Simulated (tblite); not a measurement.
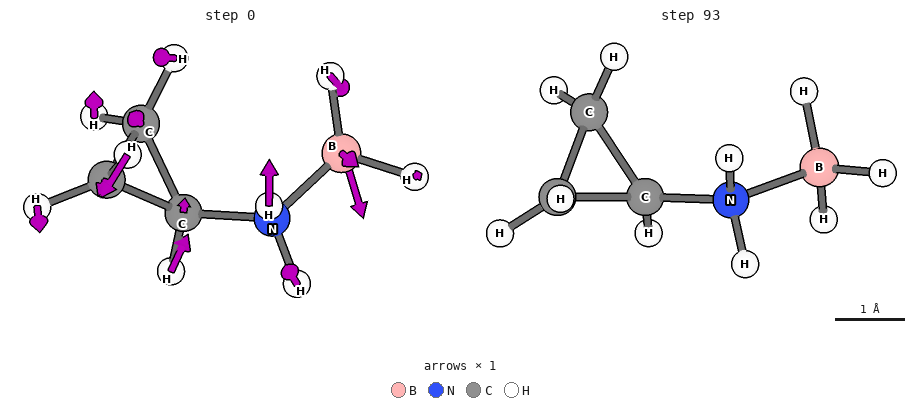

The structure of C3H10BN before (left) and after (right) a relaxation, at one scale. The purple arrows give the displacements, at their true length.

A ball-and-stick model, seen at a tilt.

Computed with GFN2-xTB geometry optimisation, gas phase (tblite). 

> Summarise the run.

An H atom moves most after the best rigid fit: 1.00 Å. Largest moves by element: H 1.00 Å, C 0.44 Å, B 0.41 Å, N 0.28 Å. Among the contacts that change: B–N 1.518 → 1.654 Å, C–H 1.136 → 1.079 Å, C–H 1.107 → 1.079 Å, H–N 1.038 → 1.016 Å. Bond angles that change, for instance: N–B–H 114.0° → 105.9°, H–B–H 106.0° → 113.1°, C–C–H 111.4° → 118.2°. Among other motions, torsion angles change about C–N by about 50°. The energy falls by 14.1 kcal/mol in 93 geometry steps.

Cost: the GFN2-xTB geometry optimisation behind this (15 atoms in its input) took 0.63 s on one thread of Arm Neoverse N1, with a peak memory of 0.18 GiB. The host was shared with other jobs, which can slow a run.
